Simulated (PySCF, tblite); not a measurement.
# C6H15BGe: geometry, infrared bands and NMR shifts

What infrared bands and NMR shifts should C6H15BGe (`C[BH][Ge]1([CH3])[CH2]CC[CH2]1`) show?

Computed with tblite 0.8.0 and PySCF 2.14.0, with density-fitted response routines of our own, on a single molecule in the gas phase. Atoms count from 0, in the outputs and in this text.

**1. The starting structure**

23 atoms, charge 0, multiplicity 1; geometry from: force field or distance geometry start.

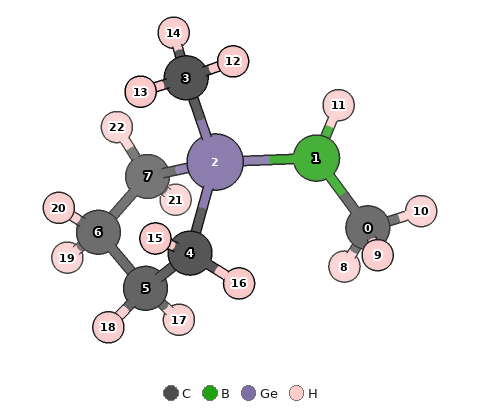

As it starts; carbon dark grey, boron green, germanium purple, hydrogen pink, atoms numbered.

**2. Geometry optimisation with GFN2-xTB**

Job settings and geometry (Å):

```
{"job": {"kind": "relax", "xc": "GFN2-xTB", "basis": "xTB"}, "charge": 0, "multiplicity": 1}
C      2.516900    -1.636600     0.506700
B      2.079300    -0.399900    -0.419000
Ge     0.359200     0.564200    -0.255700
C      0.474100     2.469000    -0.675100
C     -0.563700     0.267300     1.455700
C     -1.644200    -0.677400     0.982100
C     -2.163300    -0.211000    -0.340100
C     -1.023500    -0.287700    -1.348700
H      1.808600    -2.494300     0.394700
H      2.598800    -1.326300     1.574200
H      3.506500    -2.022300     0.187100
H      2.746700    -0.265000    -1.384900
H      1.440100     2.858300    -0.274300
H     -0.345000     3.014200    -0.193500
H      0.482000     2.596900    -1.761100
H     -0.996700     1.238900     1.761000
H      0.116900    -0.167500     2.197000
H     -1.324700    -1.744400     0.983800
H     -2.483900    -0.566800     1.718900
H     -2.927500    -0.926600    -0.707000
H     -2.636300     0.785100    -0.295400
H     -0.759600    -1.342200    -1.582700
H     -1.265500     0.301300    -2.240700
```

The run is started by

```bash
OMP_NUM_THREADS=1 python probes_run.py task.json out
```

This one command runs all jobs of the session in turn.

Log:

```text
step      E/eV     max force
  0    -642.02932    2.541
  1    -642.27600    1.061
  2    -642.41899    0.870
  3    -642.49219    0.546
  4    -642.52716    0.512
  5    -642.55320    0.358
  6    -642.57384    0.332
  7    -642.59138    0.274
  8    -642.60339    0.281
  9    -642.61129    0.191
 10    -642.61627    0.136
 11    -642.61950    0.121
 12    -642.62187    0.107
 13    -642.62360    0.078
 14    -642.62472    0.053
 15    -642.62551    0.073
 16    -642.62618    0.065
 17    -642.62684    0.055
 18    -642.62745    0.069
 19    -642.62798    0.063
 20    -642.62843    0.062
 21    -642.62881    0.042
 22    -642.62915    0.048
 23    -642.62946    0.044
 24    -642.62972    0.047
 25    -642.62996    0.034
 26    -642.63022    0.044
 27    -642.63055    0.060
 28    -642.63095    0.057
 29    -642.63135    0.054
 30    -642.63172    0.040
 31    -642.63211    0.059
 32    -642.63257    0.069
 33    -642.63305    0.064
 34    -642.63345    0.047
 35    -642.63375    0.038
 36    -642.63407    0.044
 37    -642.63448    0.053
 38    -642.63493    0.062
 39    -642.63529    0.047
 40    -642.63561    0.042
 41    -642.63603    0.059
 42    -642.63673    0.076
 43    -642.63766    0.092
 44    -642.63847    0.068
 45    -642.63893    0.046
 46    -642.63925    0.041
 47    -642.63964    0.051
 48    -642.64008    0.057
 49    -642.64032    0.049
 50    -642.64048    0.034
 51    -642.64062    0.024
 52    -642.64075    0.021
 53    -642.64089    0.025
 54    -642.64106    0.031
 55    -642.64121    0.029
 56    -642.64137    0.028
 57    -642.64157    0.030
 58    -642.64184    0.038
 59    -642.64214    0.040
 60    -642.64242    0.038
 61    -642.64268    0.036
 62    -642.64294    0.032
 63    -642.64327    0.054
 64    -642.64362    0.047
 65    -642.64389    0.059
 66    -642.64416    0.041
 67    -642.64440    0.033
 68    -642.64474    0.028
 69    -642.64487    0.025
 70    -642.64504    0.021
 71    -642.64513    0.018
 72    -642.64527    0.028
 73    -642.64540    0.027
 74    -642.64555    0.027
 75    -642.64570    0.033
 76    -642.64588    0.035
 77    -642.64608    0.036
 78    -642.64624    0.025
 79    -642.64635    0.026
 80    -642.64644    0.030
 81    -642.64658    0.029
 82    -642.64674    0.027
 83    -642.64693    0.031
 84    -642.64715    0.047
 85    -642.64751    0.071
 86    -642.64800    0.084
 87    -642.64855    0.069
 88    -642.64899    0.052
 89    -642.64935    0.030
 90    -642.64954    0.038
 91    -642.64981    0.041
 92    -642.65001    0.024
 93    -642.65012    0.014
 94    -642.65018    0.016
 95    -642.65025    0.025
 96    -642.65031    0.022
 97    -642.65038    0.015
 98    -642.65041    0.014
 99    -642.65045    0.014
100    -642.65051    0.020
101    -642.65061    0.028
102    -642.65076    0.029
103    -642.65095    0.025
104    -642.65113    0.025
105    -642.65129    0.026
106    -642.65146    0.028
107    -642.65166    0.033
108    -642.65183    0.033
109    -642.65184    0.054
110    -642.65205    0.026
111    -642.65213    0.024
112    -642.65231    0.030
113    -642.65240    0.029
114    -642.65249    0.017
115    -642.65252    0.018
116    -642.65257    0.016
117    -642.65263    0.025
118    -642.65274    0.032
119    -642.65286    0.025
120    -642.65298    0.023
121    -642.65308    0.021
122    -642.65319    0.029
123    -642.65331    0.029
124    -642.65342    0.022
125    -642.65352    0.025
126    -642.65363    0.025
127    -642.65379    0.037
128    -642.65396    0.030
129    -642.65407    0.021
130    -642.65415    0.021
131    -642.65422    0.026
132    -642.65431    0.028
133    -642.65440    0.022
134    -642.65446    0.017
135    -642.65452    0.027
136    -642.65460    0.023
137    -642.65469    0.018
138    -642.65473    0.012
139    -642.65476    0.013
140    -642.65479    0.013
141    -642.65484    0.014
142    -642.65489    0.014
143    -642.65493    0.014
144    -642.65499    0.014
145    -642.65506    0.018
146    -642.65513    0.022
147    -642.65518    0.020
148    -642.65522    0.013
149    -642.65525    0.013
150    -642.65529    0.015
151    -642.65532    0.014
152    -642.65534    0.011
153    -642.65536    0.008
```

The steps of the relaxation: (not every step is listed)

```
step  energy from step 0 (eV)  largest force (eV/Å)
   0                   0.0000                2.5406
   1                  -0.2467                1.0613
   2                  -0.3897                0.8701
   3                  -0.4629                0.5462
   4                  -0.4978                0.5120
   5                  -0.5239                0.3575
   6                  -0.5445                0.3317
   7                  -0.5621                0.2744
   8                  -0.5741                0.2810
  22                  -0.5998                0.0481
  36                  -0.6047                0.0443
  50                  -0.6112                0.0336
  64                  -0.6143                0.0472
  78                  -0.6169                0.0247
  92                  -0.6207                0.0238
 106                  -0.6221                0.0283
 120                  -0.6237                0.0228
 134                  -0.6251                0.0169
 148                  -0.6259                0.0127
 149                  -0.6259                0.0133
 150                  -0.6260                0.0150
 151                  -0.6260                0.0142
 152                  -0.6260                0.0107
 153                  -0.6260                0.0084
```

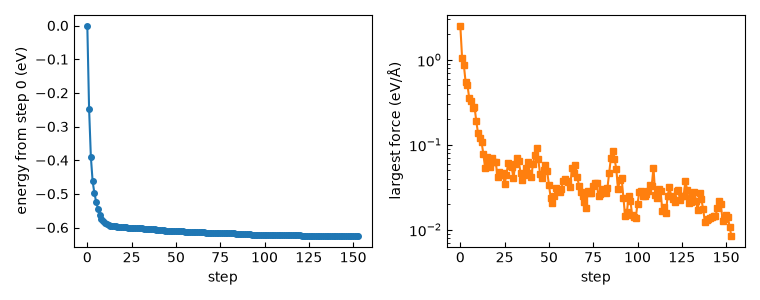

Energy and force, step by step.

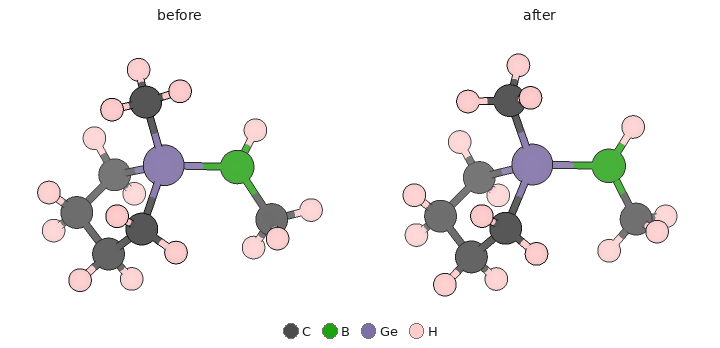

Before and after, at one scale.

Close pairs (by a distance rule), those that changed most:

```
  bond  before (Å)  after (Å)  change (Å)
B1–Ge2       1.979      2.038      +0.059
Ge2–C7       1.958      2.012      +0.054
 C0–B1       1.606      1.561      -0.044
Ge2–C3       1.954      1.998      +0.044
Ge2–C4       1.967      2.011      +0.044
C3–H12       1.116      1.086      -0.030
 C5–C6       1.495      1.525      +0.030
C5–H18       1.123      1.093      -0.030
```

The next job starts from the end point, and lists it.

**3. Vibrational analysis with GFN2-xTB**

Job settings and geometry (Å):

```
{"job": {"kind": "ir", "xc": "GFN2-xTB", "basis": "xTB"}, "charge": 0, "multiplicity": 1}
C      2.500918    -1.734047     0.357235
B      2.259947    -0.393898    -0.406649
Ge     0.463387     0.557764    -0.271824
C      0.475136     2.504708    -0.720636
C     -0.574005     0.304852     1.432129
C     -1.700944    -0.654185     1.061770
C     -2.214161    -0.286214    -0.326127
C     -1.038809    -0.304371    -1.295881
H      1.591048    -2.270016     0.621004
H      2.991616    -1.478706     1.300104
H      3.174059    -2.422950    -0.150222
H      3.133532     0.069598    -1.030800
H      1.073523     3.061663    -0.005463
H     -0.531686     2.911364    -0.710391
H      0.896858     2.666299    -1.708325
H     -0.990508     1.259961     1.753914
H      0.016209    -0.087273     2.259116
H     -1.317550    -1.677278     1.032147
H     -2.509289    -0.620192     1.796533
H     -3.001833    -0.973902    -0.643905
H     -2.639380     0.719150    -0.288483
H     -0.782412    -1.333918    -1.547190
H     -1.280410     0.208577    -2.225040
```

Log:

```text
mode    cm-1     km/mol
  1      28.0      0.59
  2      61.2      0.33
  3      74.9      1.44
  4     104.0      1.27
  5     104.5      0.04
  6     111.4      0.48
  7     145.2      0.39
  8     187.4      2.46
  9     258.7      3.80
 10     275.6      0.98
 11     325.1      8.23
 12     463.0      9.19
 13     480.5      2.65
 14     534.6      5.86
 15     557.1     29.42
 16     573.5     42.02
 17     586.8     30.56
 18     708.4     14.21
 19     746.3     23.05
 20     752.9     48.32
 21     774.1     64.52
 22     791.8     81.51
 23     849.8      1.97
 24     893.0      3.06
 25     921.7      0.15
 26     953.6      4.36
 27    1017.0     13.45
 28    1018.5      1.32
 29    1043.1     14.89
 30    1090.4    139.94
 31    1106.0      1.52
 32    1108.8      5.08
 33    1178.5      2.61
 34    1214.5      2.24
 35    1253.4      7.62
 36    1256.6      3.81
 37    1317.3      0.34
 38    1325.1      0.89
 39    1338.5      3.67
 40    1371.5     39.78
 41    1460.1      4.92
 42    1464.2      1.15
 43    1466.6      1.74
 44    1471.6      0.78
 45    1474.6      0.09
 46    1483.7      2.53
 47    1492.4      0.18
 48    1501.8      0.10
 49    2644.8    134.24
 50    2945.1     37.78
 51    2948.7     33.61
 52    2961.0     19.76
 53    2963.7      2.86
 54    2966.7      6.62
 55    2968.0     89.84
 56    2973.3    177.53
 57    2985.6     23.32
 58    2992.2     73.84
 59    3016.9     35.74
 60    3019.4      9.12
 61    3021.7     38.34
 62    3023.2     22.54
 63    3024.9     38.37
```

Which atoms move in the most intense modes:

```
cm⁻¹  km/mol                                  atoms
 753    48.3    H9 27 %, B1 23 %, H11 13 %, C0 13 %
 774    64.5            H14 35 %, H12 21 %, C3 14 %
 792    81.5           H13 23 %, H12 13 %, H22 11 %
1090   139.9   B1 40 %, H11 34 %, C0 12 %, H10 10 %
2645   134.2                               H11 92 %
2968    89.8  H19 23 %, H21 17 %, H20 13 %, H9 13 %
2973   177.5           H20 38 %, H21 23 %, H15 20 %
2992    73.8                               H22 76 %
```

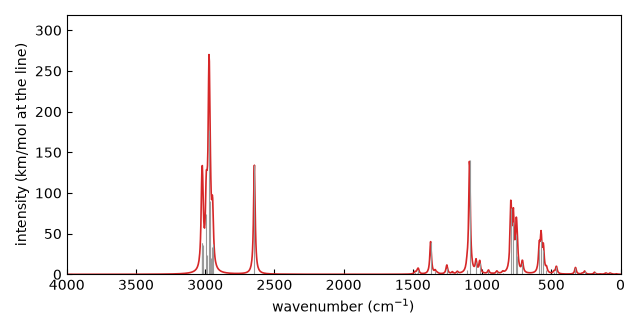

The infrared spectrum from these modes, unscaled. Lines are broadened to a width of 14 cm⁻¹ (Lorentzian).

**4. Nuclear shieldings: PBE0/pcSseg-1**

Settings changed since step 3:

```diff
@@ -1,2 +1,2 @@
-{"job": {"kind": "ir", "xc": "GFN2-xTB", "basis": "xTB"}, "charge": 0, "multiplicity": 1}
+{"job": {"kind": "nmr", "xc": "PBE0", "basis": "pcSseg-1"}, "charge": 0, "multiplicity": 1}
 C      2.500918    -1.734047     0.357235
```

With the program's defaults for keys left out, this is: GIAO PBE0/pcSseg-1 NMR shielding, non-relativistic, gas phase.

Log:

```text
coarse grid: 80760 points
cycle   1  E = -2338.5471098356  dE = -1.290e-01  |g| = 9.971e-01  |ddm| = 4.234e+00
cycle   2  E = -2338.4831023271  dE =  6.401e-02  |g| = 1.093e+00  |ddm| = 1.244e+00
cycle   3  E = -2338.6664835107  dE = -1.834e-01  |g| = 1.188e-01  |ddm| = 8.059e-01
cycle   4  E = -2338.6694624917  dE = -2.979e-03  |g| = 5.179e-02  |ddm| = 1.560e-01
cycle   5  E = -2338.6701849421  dE = -7.225e-04  |g| = 7.281e-03  |ddm| = 5.104e-02
cycle   6  E = -2338.6701970400  dE = -1.210e-05  |g| = 2.387e-03  |ddm| = 1.064e-02
cycle   7  E = -2338.6701986899  dE = -1.650e-06  |g| = 4.812e-04  |ddm| = 3.218e-03
final grid: 172080 points
cycle   8  E = -2338.6701560291  dE = -2.164e-07  |g| = 5.416e-04  |ddm| = 4.402e-03
cycle   9  E = -2338.6701559939  dE =  3.521e-08  |g| = 6.572e-04  |ddm| = 1.118e-03
cycle  10  E = -2338.6701561065  dE = -1.126e-07  |g| = 5.044e-05  |ddm| = 5.864e-04
cycle  11  E = -2338.6701561071  dE = -5.939e-10  |g| = 1.632e-05  |ddm| = 6.268e-05
converged SCF energy = -2338.6701561071

GIAO shielding tensors (ppm)
atom      isotropic    diamagn.    paramagn.     s11        s22        s33       span
  0 C      164.937     252.754     -87.817    130.238    170.243    194.328     64.089
  1 B      -16.843     191.467    -208.311   -130.526    -50.335    130.331    260.857
  2 Ge    1404.502    2757.622   -1353.120   1352.048   1387.095   1474.363    122.315
  3 C      189.008     250.405     -61.397    182.266    187.546    197.212     14.946
  4 C      166.874     250.444     -83.570    150.276    166.138    184.209     33.933
  5 C      150.732     248.768     -98.037    129.640    153.972    168.583     38.942
  6 C      153.513     249.682     -96.168    132.016    158.286    170.238     38.222
  7 C      166.819     250.676     -83.857    148.286    167.843    184.327     36.041
  8 H       29.444      33.433      -3.989     24.776     30.171     33.384      8.608
  9 H       30.794      29.078       1.716     25.624     30.009     36.749     11.125
 10 H       29.673      27.790       1.883     25.827     27.178     36.013     10.187
 11 H       21.150      30.248      -9.098     10.245     25.833     27.372     17.127
 12 H       31.445      30.337       1.108     26.223     28.219     39.893     13.670
 13 H       31.615      31.500       0.115     25.802     30.441     38.602     12.800
 14 H       31.338      30.202       1.136     25.972     27.629     40.412     14.440
 15 H       31.129      32.611      -1.482     25.527     29.138     38.721     13.193
 16 H       30.236      32.627      -2.391     25.867     27.397     37.443     11.575
 17 H       30.569      32.053      -1.484     25.971     28.166     37.572     11.601
 18 H       29.428      29.826      -0.398     23.826     26.961     37.496     13.670
 19 H       29.550      29.793      -0.244     23.833     27.052     37.765     13.933
 20 H       30.529      32.020      -1.491     26.302     28.003     37.282     10.980
 21 H       30.943      32.461      -1.518     25.728     28.292     38.809     13.081
 22 H       30.632      31.899      -1.266     25.300     28.212     38.385     13.085
```

Run time: 93 s. Hardware: 1 thread of Arm Neoverse V1, shared host; peak memory 1 GiB.

Shifts follow as δ = σ(reference) − σ, with reference shieldings (ppm) from runs at the same level and on the same kind of geometry: ¹H TMS 31.72, ¹³C TMS 186.9, ¹¹B BF3·OEt2 100.1, ⁷³Ge GeMe4 1331. The references are single molecules in the gas phase. Atoms listed in one row are averaged.

```
        atoms                                       environment  σ (ppm)  δ (ppm)
       C5, C6                                 sp3 CH2 in a ring    152.1     34.8
           C0                         methyl carbon bonded to B    164.9     22.0
       C4, C7                              sp3 CH2 bonded to Ge    166.8     20.1
           C3                        methyl carbon bonded to Ge    189.0     -2.1
          H11               hydrogen on a boron bonded to C, Ge    21.15    10.57
  H8, H9, H10           hydrogen on a methyl carbon bonded to B    29.97     1.75
     H18, H20                  hydrogen on an sp3 CH2 in a ring    29.98     1.74
     H17, H19                  hydrogen on an sp3 CH2 in a ring    30.06     1.66
     H16, H21               hydrogen on an sp3 CH2 bonded to Ge    30.59     1.13
     H15, H22               hydrogen on an sp3 CH2 bonded to Ge    30.88     0.84
H12, H13, H14          hydrogen on a methyl carbon bonded to Ge    31.47     0.25
           B1                          boron bonded to C, Ge, H    -16.8    116.9
          Ge2  germanium bonded to 3 C, B, in a 5-membered ring     1405      -74
```

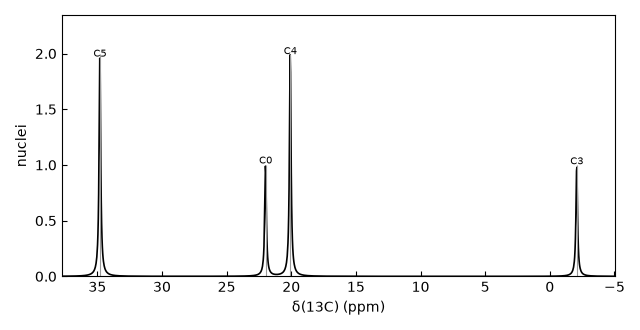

¹³C lines at the computed shifts, without couplings. Lines are broadened to a width of 0.15 ppm (Lorentzian).

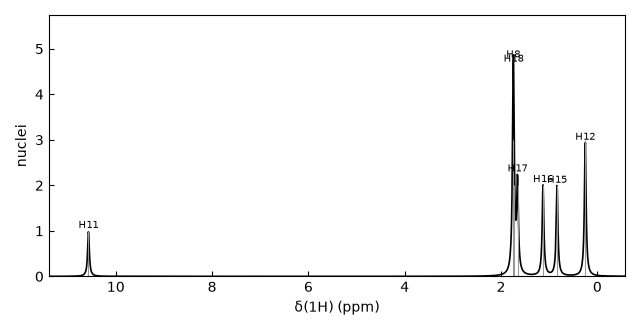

¹H lines at the computed shifts, without couplings. Lines are broadened to a width of 0.04 ppm (Lorentzian).

The run also stored atomic charges by several schemes (e):

```
 atoms  Mulliken    IAO  Hirshfeld  ESP fit
    C0     -0.52  -0.56      -0.19    -0.56
    B1      0.17  -0.04       0.11     0.32
   Ge2      0.35   0.73       0.32     0.38
    C3     -0.51  -0.67      -0.21    -0.72
C4, C7     -0.43  -0.49      -0.15    -0.25
C5, C6     -0.21  -0.25      -0.07     0.03
```

IAO charges:

C0 -0.56; B1 -0.04; Ge2 0.73; C3 -0.67; C4 -0.49; C5 -0.25; C6 -0.25; C7 -0.48; H8 0.15; H9 0.18; H10 0.16; H11 0.02; H12 0.15; H13 0.15; H14 0.15; H15 0.14; H16 0.14; H17 0.12; H18 0.13; H19 0.13; H20 0.12; H21 0.13; H22 0.14

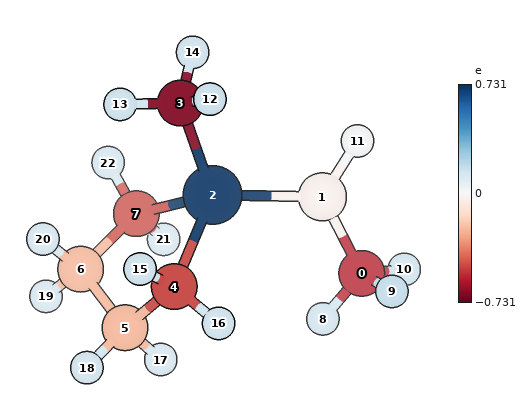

IAO charges, as colours on the atoms.

Mayer bond orders: C0–B1 1.05, B1–Ge2 0.99, Ge2–C3 1.04, Ge2–C4 0.97, C4–C5 1.02, C5–C6 1.03, C6–C7 1.02, C7–Ge2 0.95.

Ring of atoms Ge2, C4, C5, C6, C7: NICS(0) -5.5, NICS(1) -4.0, NICS(1)zz -3.1 ppm (means of both faces).

Orbitals, density, ELF and potential are computed afterwards from the orbital file.

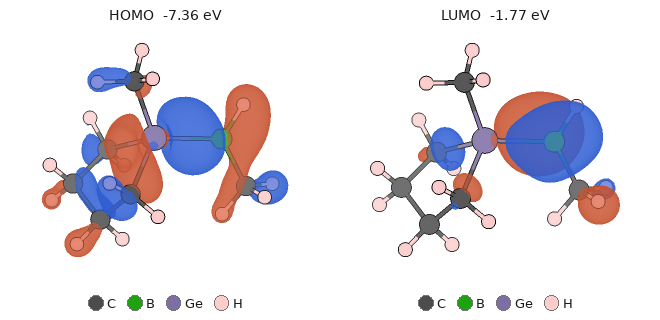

PBE0/pcSseg-1 orbitals near the gap, drawn at the value that encloses 70 % of each; the two colours are the two signs.

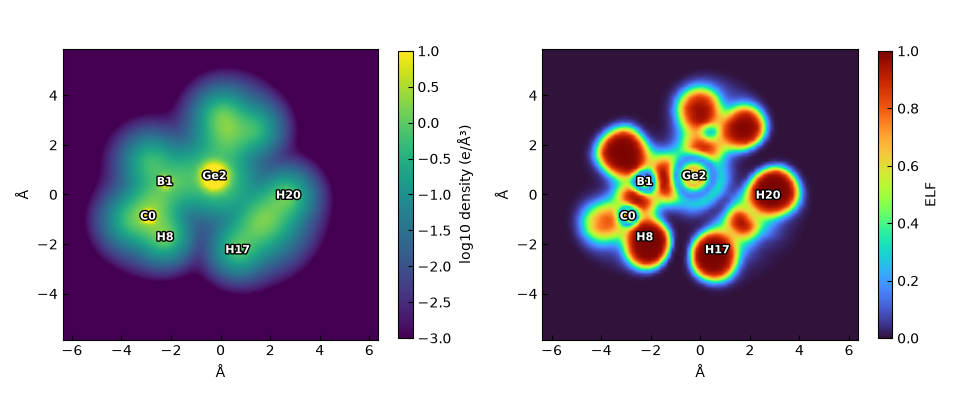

Density (left) and ELF (right) in a plane through or near 6 of the atoms.

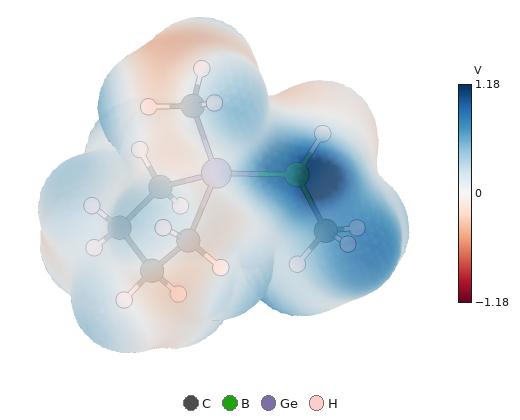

Electrostatic potential on the surface of density 0.002 e/bohr³; red is low, blue high. It runs from -0.28 to 1.18 V.

**5. Summary of results**

| quantity | value |
| --- | --- |
| strongest single infrared mode (GFN2-xTB) | 2973 cm⁻¹, 178 km/mol |
| zero-point energy (GFN2-xTB) | 121.8 kcal/mol |
| ¹³C shifts against TMS (PBE0/pcSseg-1, means over atoms taken as alike) | 34.8, 22.0, 20.1, -2.1 ppm |
| ¹H shifts against TMS (PBE0/pcSseg-1, means over atoms taken as alike) | 10.57, 1.75, 1.74, 1.66, 1.13, 0.84, 0.25 ppm |
| ¹¹B shifts against BF3·OEt2 (PBE0/pcSseg-1) | 116.9 ppm |
| ⁷³Ge shifts against GeMe4 (PBE0/pcSseg-1) | -74 ppm |
| surface potential, least and greatest | -0.28 V and 1.18 V |

In words: The optimisation took 153 steps and gained 0.626 eV; among the close pairs (by a distance rule), B1–Ge2 changed most, from 1.979 to 2.038 Å. All 63 modes are real, so the xTB geometry is a minimum. The strongest single mode, at 2973 cm⁻¹, has its largest shares on H20, H21 and H15 (the list is cut at 3 atoms). GFN2-xTB is a fitted tight-binding method: band positions and strengths are rough. Its intensities can rank the bands wrongly. At PBE0/pcSseg-1: The largest span, 261 ppm, is at B1, where the paramagnetic term is -208 ppm. At PBE0/pcSseg-1, counted by nearest atom on the grid, the HOMO lies on B1 28 %; Ge2 22 %, the LUMO on B1 55 %; H11 13 %. Spin-orbit coupling is left out, which matters for shieldings and couplings at and beside the heavy atoms.
